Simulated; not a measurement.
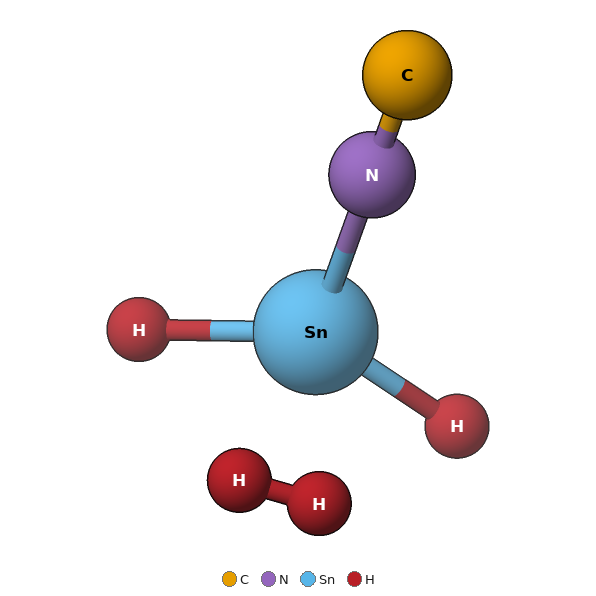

Charge +1, singlet. The geometry was computed by an optimisation with PBE0-D4/def2-TZVP. No frequency run is at hand to confirm it as a minimum. Method: RKS PBE0-D4/def2-TZVPP, core potentials on Sn.

What does the calculation give?

The species is CH4NSn(+).
- HOMO energy (Kohn–Sham orbital): −13.40 eV
- LUMO energy (Kohn–Sham orbital): −8.41 eV
- HOMO–LUMO gap: 4.99 eV
- dispersion correction: −9.0 kJ/mol

Time and hardware: the PBE0-D4/def2-TZVPP run behind this (7 atoms in its input) took 2.4 s (wall time) on 2 threads of Arm Neoverse V1. The host was shared, and the program was a development build.
